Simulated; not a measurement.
# Vibrational modes of SiGe

SiGe, hexagonal, space group P6₃/mmc (No. 194), a = 3.713 Å and c = 5.892 Å. The arrows show how the atoms move in two of the vibrations at the zone centre; half a period later all arrows turn round. Modes computed with PBEsol by linear response (a plane-wave cutoff of 420 eV and 12 × 12 × 6 k-points), at the computed lattice constants.

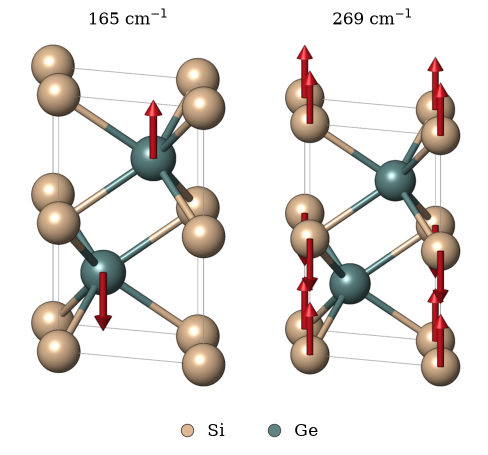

The mode at 165 cm⁻¹: only Ge atoms move. The mode at 269 cm⁻¹: only Si atoms move.

The structure was drawn up for calculations; no measured crystal of this kind stands behind it.

Run time: 50 s on 4 threads of Arm Neoverse V1, shared host (DFPT phonons, PBEsol, SiGe, 4 atoms, k-mesh 12×12×6, cutoff 420 eV).
